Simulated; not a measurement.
Run report: CH8SSn, geometry relaxation

- system: CH8SSn
- method: RKS PBE/def2-SVP

The input holds or restrains some coordinates. It belongs to a series of runs on one base structure; here: pulled along the bonds that form and break, towards end B. Figures and captions count atoms from 1; the log counts them from 0 in places.

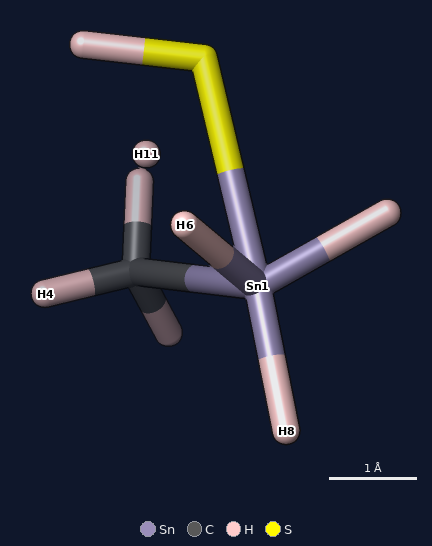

**Figure 1.** The structure as given in the input (stick view, seen at a tilt; atoms are numbered from 1 in the order of the input). Sticks mark near contacts. Bond lengths as drawn: C–H 1.11 Å, C–Sn 2.50 Å, H–S 1.40 Å, H–Sn 1.74 Å and S–Sn 2.74 Å.

**Results in brief**

```json
{"quantity": "outcome", "value": "converged under the restraints of the input"}
{"quantity": "total energy", "value": "−17822.8368 eV"}
{"quantity": "mean-field energy", "value": "−17822.8368 eV"}
{"quantity": "largest force (length of the vector) at the end, held atoms and coordinates included", "value": "0.852 eV/Å"}
{"quantity": "hardware", "value": "2 threads of Arm Neoverse V1, 24 GiB of memory available, shared host"}
{"quantity": "wall time", "value": "27 s (CPU time 51 s)"}
{"quantity": "peak memory", "value": "0.14 GiB"}
```

**Input file**
```yaml
crystal:
  periodic: [false, false, false]
  atoms:
    - { symbol: Sn, position_ang: [0.0, 0.0, 0.0] }
    - { symbol: C, position_ang: [0.0, 0.0, 2.5] }
    - { symbol: H, position_ang: [-0.9996, -0.3092, 2.8705] }
    - { symbol: H, position_ang: [0.7676, -0.7111, 2.8705] }
    - { symbol: H, position_ang: [0.232, 1.0203, 2.8705] }
    - { symbol: H, position_ang: [1.6408, 0.0, -0.5794] }
    - { symbol: H, position_ang: [-0.8195, 1.4198, -0.5794] }
    - { symbol: H, position_ang: [-0.8195, -1.4198, -0.5794] }
    - { symbol: S, position_ang: [1.437, 2.1671, 0.864] }
    - { symbol: H, position_ang: [2.5139, 1.7322, 1.6457] }
    - { symbol: H, position_ang: [0.7706, 1.1621, 2.1543] }
basis:
  gaussian: { orbitals: def2-SVP }
hamiltonian:
  xc: pbe
relax:
  f_tol: 0.15
  max_steps: 25
  restrain:
    - { distance: [0, 8], at: 2.44, k: 30.0 }
    - { distance: [10, 1], at: 1.11, k: 30.0 }
    - { distance: [0, 1], at: 3.35, k: 30.0 }
    - { distance: [10, 8], at: 2.6, k: 30.0 }
```

Command:
```bash
dft run input.yaml --threads 2 --pin off --max-ram 3072MiB --backend cpu --events-out ev --progress --plain --runs-dir out
```

**Log**
```
The last accepted step is kept in [file] (removed where the run ends without a failure and the disk answers)
Engine: dft, aarch64-unknown-linux-gnu
Functional definition: PBE
  parameter kappa = 0.804
  parameter beta = 0.06672455060314922
  exchange = pbe_x(kappa = kappa, mu = beta*pi^2/3)
  correlation = pbe_c(beta = beta)
1118 factors; their error is unknown
mean field evaluation 1: about -17812.2437 eV, gradient 5.0e1 eV
mean field evaluation 2: about -17794.9680 eV, gradient 8.0e1 eV
mean field evaluation 4: about -17818.7801 eV, gradient 8.2e0 eV
mean field evaluation 8: about -17819.0061 eV, gradient 1.5e-1 eV
mean field evaluation 16: about -17818.9723 eV, gradient 2.4e-4 eV
mean field -17818.97232741 eV, -654.8351548989 hartree, gradient 3.2e-5 eV, S^2 0.000000; 0 other end points of the search recorded, 0 dependent functions left out
the calculation of the forces begins
reference -17818.97236679 eV, -654.8351563462 hartree; 26, 26 occupied and 72, 72 virtual orbitals, 1118 factors
relax step   1: F+E_penalty+E_count = -17818.97232741 eV  Δ(F+E_penalty+E_count) = +0.000e0 eV  max|allowed force component| = 3.868e0 eV/Å  E_restraint = 24.21948238 eV  max|allowed force component, restraints' pulls added| = 2.205e1 eV/Å  Δτ_max = 0.0000 Å  (28 SCF iters, accepted)
  distance Sn 0 - S 8 = 2.7400 Å
  distance H 10 - C 1 = 1.4366 Å
  distance Sn 0 - C 1 = 2.5000 Å
  distance H 10 - S 8 = 1.7661 Å
these checks for a lower state are left out or cut short: starts, cluster_reference, orbital_swaps, neighbouring_geometries, increment
1118 factors; their error is unknown
mean field -17817.81993863 eV, -654.7928053927 hartree, gradient 2.3e-5 eV, S^2 0.000000; 0 other end points of the search recorded, 0 dependent functions left out
[... from here on the field's lines of each further geometry are left out, up to the last ...]
relax step   2: F+E_penalty+E_count = -17817.81993863 eV  Δ(F+E_penalty+E_count) = +1.152e0 eV  max|allowed force component| = 4.529e0 eV/Å  E_restraint = 10.02164518 eV  max|allowed force component, restraints' pulls added| = 1.344e1 eV/Å  Δτ_max = 0.1949 Å  (34 SCF iters, accepted)
relax step   3: F+E_penalty+E_count = -17817.73572200 eV  Δ(F+E_penalty+E_count) = +8.422e-2 eV  max|allowed force component| = 4.737e0 eV/Å  E_restraint = 2.19404339 eV  max|allowed force component, restraints' pulls added| = 6.203e0 eV/Å  Δτ_max = 0.1952 Å  (34 SCF iters, accepted)
relax step   4: F+E_penalty+E_count = -17819.21178265 eV  Δ(F+E_penalty+E_count) = -1.476e0 eV  max|allowed force component| = 3.551e0 eV/Å  E_restraint = 0.14685788 eV  max|allowed force component, restraints' pulls added| = 3.213e0 eV/Å  Δτ_max = 0.1948 Å  (32 SCF iters, accepted)
relax step   5: F+E_penalty+E_count = -17820.68612809 eV  Δ(F+E_penalty+E_count) = -1.474e0 eV  max|allowed force component| = 1.859e0 eV/Å  E_restraint = 0.03981340 eV  max|allowed force component, restraints' pulls added| = 2.085e0 eV/Å  Δτ_max = 0.1966 Å  (29 SCF iters, accepted)
relax step   6: F+E_penalty+E_count = -17821.71194648 eV  Δ(F+E_penalty+E_count) = -1.026e0 eV  max|allowed force component| = 6.928e-1 eV/Å  E_restraint = 0.01388971 eV  max|allowed force component, restraints' pulls added| = 6.928e-1 eV/Å  Δτ_max = 0.1937 Å  (27 SCF iters, accepted)
relax step   7: F+E_penalty+E_count = -17822.04543339 eV  Δ(F+E_penalty+E_count) = -3.335e-1 eV  max|allowed force component| = 6.268e-1 eV/Å  E_restraint = 0.01461963 eV  max|allowed force component, restraints' pulls added| = 6.454e-1 eV/Å  Δτ_max = 0.2000 Å  (27 SCF iters, accepted)
relax step   8: F+E_penalty+E_count = -17822.35740062 eV  Δ(F+E_penalty+E_count) = -3.120e-1 eV  max|allowed force component| = 1.099e0 eV/Å  E_restraint = 0.00990607 eV  max|allowed force component, restraints' pulls added| = 1.111e0 eV/Å  Δτ_max = 0.1946 Å  (26 SCF iters, accepted)
relax step   9: F+E_penalty+E_count = -17822.54950731 eV  Δ(F+E_penalty+E_count) = -1.921e-1 eV  max|allowed force component| = 9.873e-1 eV/Å  E_restraint = 0.01028097 eV  max|allowed force component, restraints' pulls added| = 9.616e-1 eV/Å  Δτ_max = 0.1999 Å  (25 SCF iters, accepted)
relax step  10: F+E_penalty+E_count = -17822.70526110 eV  Δ(F+E_penalty+E_count) = -1.558e-1 eV  max|allowed force component| = 1.008e0 eV/Å  E_restraint = 0.01347478 eV  max|allowed force component, restraints' pulls added| = 3.474e-1 eV/Å  Δτ_max = 0.1946 Å  (26 SCF iters, accepted)
relax step  11: F+E_penalty+E_count = -17822.80318013 eV  Δ(F+E_penalty+E_count) = -9.792e-2 eV  max|allowed force component| = 8.792e-1 eV/Å  E_restraint = 0.00994194 eV  max|allowed force component, restraints' pulls added| = 1.837e-1 eV/Å  Δτ_max = 0.1999 Å  (25 SCF iters, accepted)
the calculation of the forces begins
reference -17822.83678646 eV, -654.9771711497 hartree; 26, 26 occupied and 72, 72 virtual orbitals, 1118 factors
relax step  12: F+E_penalty+E_count = -17822.83674536 eV  Δ(F+E_penalty+E_count) = -3.357e-2 eV  max|allowed force component| = 8.484e-1 eV/Å  E_restraint = 0.01097283 eV  max|allowed force component, restraints' pulls added| = 1.001e-1 eV/Å  Δτ_max = 0.2000 Å  (25 SCF iters, accepted)
```

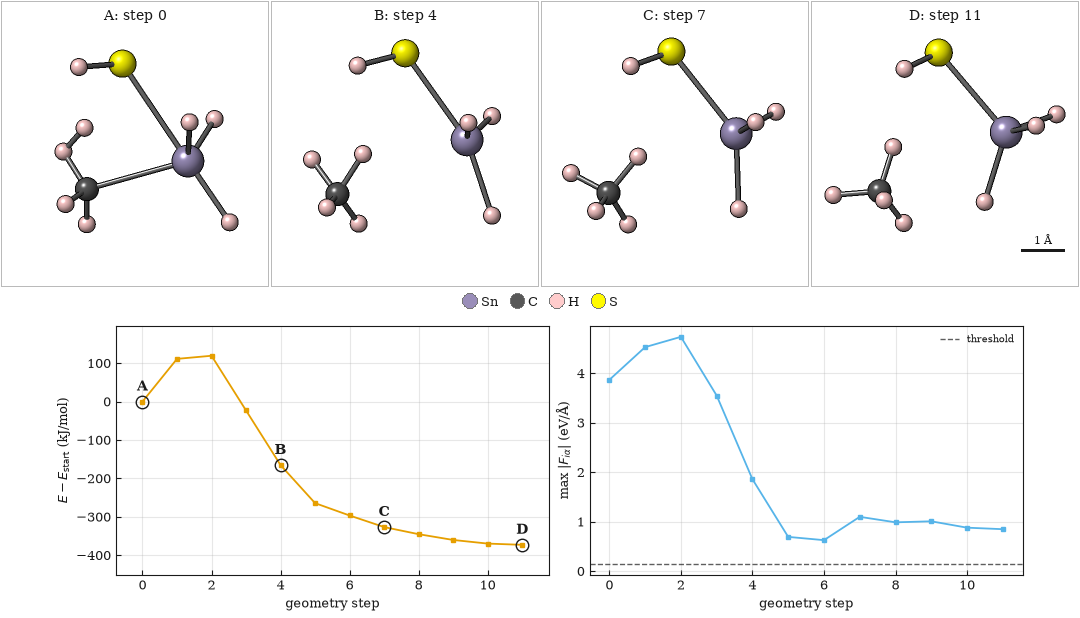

**Figure 2.** Frames of the restrained relaxation (ball-and-stick view, seen at a tilt) above the curves, on which the letters mark them (the first geometry is step 0 here and step 1 in the log).

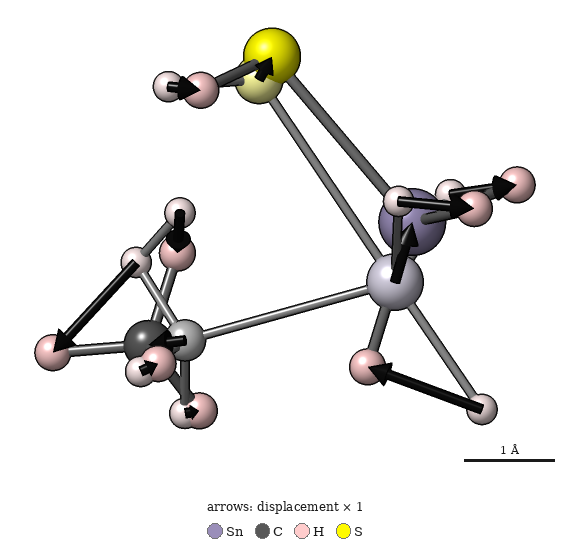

**Figure 3.** Start (faint) and end (solid) with the displacements as black arrows, at true length (ball-and-stick view, seen at a tilt). The two geometries are laid on each other by the best rigid fit. The energy falls by 372.9 kJ/mol in 11 geometry steps. The largest force component goes from 3.9 to 0.85 eV/Å. The atom that moves furthest after the best rigid fit is H8 (1.38 Å). By element the largest moves are H 1.38 Å, Sn 0.72 Å, C 0.44 Å, S 0.30 Å. Among the contacts that change: H5–H11 0.907 → 1.790 Å, Sn1–C2 2.500 → 3.376 Å, C2–H11 1.437 → 1.107 Å, Sn1–S9 2.740 → 2.445 Å. New bonds form: C2–H11 (1.44 → 1.11 Å). Bonds break: Sn1–C2 (2.50 → 3.38 Å). Among the angles that change: H8–Sn1–S9 176.5° → 121.3°, H6–Sn1–S9 67.1° → 106.3°, H7–Sn1–S9 72.9° → 100.9°. (Atoms are counted from 1 in the order of the input.)

```
  distance Sn 0 - S 8 = 2.4452 Å
  distance H 10 - C 1 = 1.1070 Å
  distance Sn 0 - C 1 = 3.3762 Å
  distance H 10 - S 8 = 2.5971 Å
1118 factors; their error is unknown
mean field -17822.83674536 eV, -654.9771696394 hartree, gradient 1.8e-5 eV, S^2 0.000000; 1 other end points of the search recorded, 0 dependent functions left out
the calculation of the forces begins
reference -17822.83678646 eV, -654.9771711497 hartree; 26, 26 occupied and 72, 72 virtual orbitals, 1118 factors
Total energy: -17822.83678646 eV, -654.9771711497 hartree
Atom 0 at     0.409613     0.421382    -0.396060 Å, force     0.049678    -0.064182    -0.848402 eV/Å
Atom 1 at    -0.026722     0.111182     2.937449 Å, force    -0.097372     0.059122     0.790564 eV/Å
Atom 2 at    -1.023625    -0.313192     2.719129 Å, force     0.020225    -0.026371    -0.022205 eV/Å
Atom 3 at     0.762415    -0.624118     2.685142 Å, force    -0.057095     0.069530    -0.018358 eV/Å
Atom 4 at     0.029846     0.330063     4.024547 Å, force     0.003721    -0.048763    -0.028505 eV/Å
Atom 5 at     1.601780    -0.340073    -1.399723 Å, force    -0.008094    -0.004845     0.017578 eV/Å
Atom 6 at    -0.773686     1.198797    -1.388213 Å, force     0.004210    -0.001890     0.016957 eV/Å
Atom 7 at    -0.340481    -0.782425     0.567376 Å, force     0.015216     0.023946     0.011984 eV/Å
Atom 8 at     1.504946     2.357829     0.618458 Å, force     0.072527     0.149296     0.049599 eV/Å
Atom 9 at     2.458767     1.636928     1.273945 Å, force    -0.019300    -0.020892    -0.018902 eV/Å
Atom 10 at     0.120447     1.065027     2.395250 Å, force     0.016285    -0.134951     0.049690 eV/Å
Dipole moment:    -0.003317    -0.297642     0.062597 e Å
```

**Trajectory as extended XYZ (Å, eV, eV/Å), 12 frames, from step=1 to step=12**
```
11
Properties=species:S:1:pos:R:3:forces:R:3 step=1 energy=-17818.97233
Sn    0.0000    0.0000    0.0000    0.5052  -0.0837   0.6123
C     0.0000    0.0000    2.5000   -0.5252  -2.6050  -1.5487
H    -0.9996   -0.3092    2.8705   -0.0149   0.4167   0.1659
H     0.7676   -0.7111    2.8705   -0.0200   0.1973  -0.0318
H     0.2320    1.0203    2.8705   -1.5547   0.3278   2.6562
H     1.6408    0.0000   -0.5794   -0.3259  -0.8166  -0.2462
H    -0.8195    1.4198   -0.5794   -0.2337  -0.2307   0.0939
H    -0.8195   -1.4198   -0.5794   -0.3013  -0.3057   0.2420
S     1.4370    2.1671    0.8640    1.0738   0.7665   2.7383
H     2.5139    1.7322    1.6457   -0.1870   0.3222  -0.8142
H     0.7706    1.1621    2.1543    1.5837   2.0115  -3.8677
11
Properties=species:S:1:pos:R:3:forces:R:3 step=2 energy=-17817.81994
Sn    0.0589    0.0779   -0.1687   -0.1519  -0.7473   1.3211
C     0.0115    0.0073    2.6516    0.0600  -2.3786  -2.4418
H    -1.0114   -0.3083    2.8833   -0.3129   0.6296   0.0632
H     0.7814   -0.7199    2.8844    0.4693  -0.0741   0.5509
H     0.2068    1.0345    2.9323   -1.7440   1.8068   4.5155
H     1.6465   -0.0113   -0.5882    0.8766  -0.8850  -0.8851
H    -0.8263    1.4242   -0.5827   -0.7234   0.5170  -0.4204
H    -0.8217   -1.4206   -0.5762   -0.0125   0.1440   0.4603
S     1.4798    2.1982    0.7270    1.1719   0.6204   2.5139
H     2.5011    1.7418    1.6242   -0.7054   0.3337  -1.1483
H     0.6967    1.0377    2.2502    1.0722   0.0334  -4.5291
11
Properties=species:S:1:pos:R:3:forces:R:3 step=3 energy=-17817.73572
Sn    0.1308    0.1754   -0.2974   -0.7399  -1.1685   1.0188
C     0.0221   -0.0049    2.7955    0.2028  -0.2205  -1.0674
H    -1.0256   -0.2972    2.8808   -0.2326   0.4832  -0.4743
H     0.8017   -0.7312    2.9114    0.6819  -0.4290   0.9737
H     0.1726    1.0677    3.0469   -1.3316   1.1408   4.7372
H     1.6903   -0.0365   -0.6246    1.5009  -1.0266  -1.2311
H    -0.8538    1.4498   -0.6036   -0.9449   0.7858  -0.7645
H    -0.8138   -1.4036   -0.5562    0.3411   0.7175   0.6321
S     1.5147    2.2155    0.5780    1.2465   0.5114   2.3660
H     2.4729    1.7496    1.5854   -1.0581   0.4402  -1.4742
H     0.6114    0.8771    2.3211    0.3340  -1.2344  -4.7163
11
Properties=species:S:1:pos:R:3:forces:R:3 step=4 energy=-17819.21178
Sn    0.2068    0.2753   -0.3565   -0.6192  -1.1203   0.4136
C     0.0196   -0.0148    2.9385    0.5085   1.3709  -0.3913
H    -1.0420   -0.2854    2.8378    0.2051   0.1143  -0.2919
H     0.8221   -0.7591    2.9952   -0.0931  -0.0862   0.9999
H     0.1699    1.0768    3.2338   -0.5290  -0.6700   3.2133
H     1.7677   -0.1143   -0.7208    0.7857  -0.8985  -1.1510
H    -0.9079    1.4858   -0.6688   -0.5361   0.3976  -0.8074
H    -0.7771   -1.3296   -0.4964    0.4907   0.8989   0.6755
S     1.5320    2.2391    0.4949    0.8576   0.6035   2.0874
H     2.4292    1.7641    1.5097   -0.7564   0.3236  -1.1974
H     0.5030    0.7235    2.2700   -0.3137  -0.9338  -3.5507
11
Properties=species:S:1:pos:R:3:forces:R:3 step=5 energy=-17820.68613
Sn    0.2566    0.3249   -0.3541   -0.4061  -0.7756  -0.1570
C     0.0206    0.0071    2.9798    0.8369   1.8020  -1.2706
H    -1.0300   -0.2823    2.8371    0.0601  -0.1356   0.1257
H     0.8092   -0.7525    3.0825   -0.2272  -0.1313   0.7609
H     0.1653    1.0222    3.4226   -0.3028  -0.7361   1.8591
H     1.8005   -0.1902   -0.8246    0.2130  -0.5518  -0.9045
H    -0.9305    1.4984   -0.7424   -0.1227   0.0695  -0.7001
H    -0.7328   -1.2494   -0.4312    0.4363   0.7486   0.7359
S     1.5411    2.2798    0.4879    0.3198   0.6227   1.3438
H     2.4061    1.7746    1.4506   -0.2456   0.0838  -0.5687
H     0.4172    0.6288    2.1291   -0.5618  -0.9962  -1.2246
11
Properties=species:S:1:pos:R:3:forces:R:3 step=6 energy=-17821.71195
Sn    0.3062    0.3740   -0.3730   -0.1541  -0.4688  -0.6431
C     0.0388    0.0554    2.9550   -0.0725   0.0529  -0.0805
H    -1.0281   -0.2883    2.8702    0.6766   0.0371   0.2608
H     0.7922   -0.7471    3.1658   -0.5658   0.2801   0.1816
H     0.1483    0.9517    3.6009   -0.1425  -0.4225   0.4769
H     1.8005   -0.2592   -0.9821   -0.1817  -0.1242  -0.6001
H    -0.9227    1.4972   -0.8753    0.1696  -0.1140  -0.5645
H    -0.6705   -1.1477   -0.2786    0.3157   0.5134   0.6928
S     1.5182    2.3238    0.5352   -0.0642   0.5292   0.6306
H     2.4010    1.7706    1.4117    0.0918  -0.1360  -0.0911
H     0.3393    0.5311    2.0075   -0.0728  -0.1472  -0.2634
11
Properties=species:S:1:pos:R:3:forces:R:3 step=7 energy=-17822.04543
Sn    0.3288    0.3978   -0.3772   -0.2014  -0.4947  -0.6268
C     0.0272    0.0468    2.9526   -0.0285   0.1199   0.0961
H    -1.0304   -0.2959    2.8317    0.5009  -0.0066   0.2062
H     0.7672   -0.7699    3.1330   -0.4533   0.1859   0.1596
H     0.1149    0.8799    3.6793   -0.1312  -0.3966   0.4182
H     1.7670   -0.2628   -1.0886   -0.2182  -0.0599  -0.4699
H    -0.9007    1.4659   -0.9887    0.2048  -0.1483  -0.4420
H    -0.6342   -1.1035   -0.0870    0.3881   0.6074   0.5224
S     1.5241    2.3497    0.5414   -0.0702   0.3732   0.5157
H     2.4156    1.7700    1.3929    0.0495  -0.1263  -0.0917
H     0.3438    0.5835    2.0479   -0.0404  -0.0540  -0.2878
11
Properties=species:S:1:pos:R:3:forces:R:3 step=8 energy=-17822.35740
Sn    0.3561    0.4208   -0.3801   -0.0956  -0.2649  -0.9612
C     0.0198    0.0454    2.9544    0.5258   1.0986   0.2272
H    -0.9905   -0.3100    2.8536   -0.9374  -0.3946  -0.0530
H     0.7161   -0.7631    3.1488    0.3953  -0.5843   0.1569
H     0.0864    0.8133    3.7505   -0.0634  -0.1722   0.1302
H     1.7224   -0.2671   -1.2152   -0.2417   0.0298  -0.2540
H    -0.8540    1.4355   -1.1133    0.1927  -0.1737  -0.2982
H    -0.5685   -1.0104    0.0708    0.2306   0.3403   0.4524
S     1.5016    2.3708    0.5656    0.0107   0.2560   0.4278
H     2.4090    1.7412    1.3634    0.0386  -0.0682  -0.0643
H     0.3248    0.5851    2.0388   -0.0554  -0.0667   0.2362
11
Properties=species:S:1:pos:R:3:forces:R:3 step=9 energy=-17822.54951
Sn    0.3890    0.4295   -0.3796   -0.1153  -0.2847  -0.9873
C    -0.0003    0.0592    2.9516    0.3801   0.8590   0.2670
H    -1.0110   -0.3316    2.8883   -0.5990  -0.3080  -0.0185
H     0.7391   -0.7497    2.9738    0.1752  -0.2664   0.0302
H     0.1034    0.7050    3.8491   -0.0152  -0.2163   0.0334
H     1.7063   -0.2923   -1.2690   -0.2244   0.0657  -0.1317
H    -0.8208    1.3737   -1.2012    0.1909  -0.1420  -0.1942
H    -0.5151   -0.9544    0.2093    0.2361   0.3166   0.3353
S     1.5194    2.3821    0.5746    0.0226   0.1237   0.3463
H     2.4154    1.7087    1.3514    0.0217  -0.0161  -0.0535
H     0.1980    0.7313    2.0891   -0.0727  -0.1315   0.3729
11
Properties=species:S:1:pos:R:3:forces:R:3 step=10 energy=-17822.70526
Sn    0.4018    0.4383   -0.3876   -0.0973  -0.2177  -1.0079
C    -0.0061    0.0663    2.9448   -0.3988  -0.0358   0.6717
H    -1.0379   -0.3568    2.8823    0.3474   0.1070  -0.0499
H     0.7421   -0.7510    2.9187   -0.0573   0.0567  -0.0428
H     0.0881    0.6278    3.8989    0.0237  -0.1522  -0.0242
H     1.6584   -0.2950   -1.3483   -0.1524   0.0346  -0.0146
H    -0.7759    1.3337   -1.3039    0.1222  -0.1413  -0.0501
H    -0.4531   -0.8756    0.3761    0.1925   0.2637   0.1186
S     1.5115    2.3877    0.5891    0.1129   0.0414   0.2985
H     2.4253    1.6929    1.3331   -0.0613   0.0431  -0.0940
H     0.1690    0.7930    2.1342   -0.0316   0.0006   0.1947
11
Properties=species:S:1:pos:R:3:forces:R:3 step=11 energy=-17822.80318
Sn    0.4136    0.4376   -0.3903   -0.0447  -0.1760  -0.8792
C    -0.0204    0.0753    2.9370   -0.1472   0.0868   0.7149
H    -1.0453   -0.3234    2.7812    0.1643   0.0586   0.0076
H     0.7233   -0.7350    2.7874   -0.0777   0.1161  -0.0050
H     0.0624    0.4643    3.9769   -0.0135  -0.1645  -0.0972
H     1.6222   -0.3271   -1.3793   -0.0712   0.0159   0.0218
H    -0.7726    1.2495   -1.3577    0.0449  -0.0595  -0.0137
H    -0.3730   -0.7906    0.5384    0.1100   0.1392  -0.0330
S     1.5097    2.3941    0.5827    0.0705   0.0904   0.1598
H     2.4292    1.6879    1.3019   -0.0089   0.0057  -0.0387
H     0.1742    0.9288    2.2590   -0.0265  -0.1126   0.1627
11
Properties=species:S:1:pos:R:3:forces:R:3 step=12 energy=-17822.83675
Sn    0.4096    0.4214   -0.3961    0.0497  -0.0642  -0.8484
C    -0.0267    0.1112    2.9374   -0.0974   0.0591   0.7906
H    -1.0236   -0.3132    2.7191    0.0202  -0.0264  -0.0222
H     0.7624   -0.6241    2.6851   -0.0571   0.0695  -0.0184
H     0.0298    0.3301    4.0245    0.0037  -0.0488  -0.0285
H     1.6018   -0.3401   -1.3997   -0.0081  -0.0048   0.0176
H    -0.7737    1.1988   -1.3882    0.0042  -0.0019   0.0170
H    -0.3405   -0.7824    0.5674    0.0152   0.0239   0.0120
S     1.5049    2.3578    0.6185    0.0725   0.1493   0.0496
H     2.4588    1.6369    1.2739   -0.0193  -0.0209  -0.0189
H     0.1204    1.0650    2.3952    0.0163  -0.1350   0.0497
```
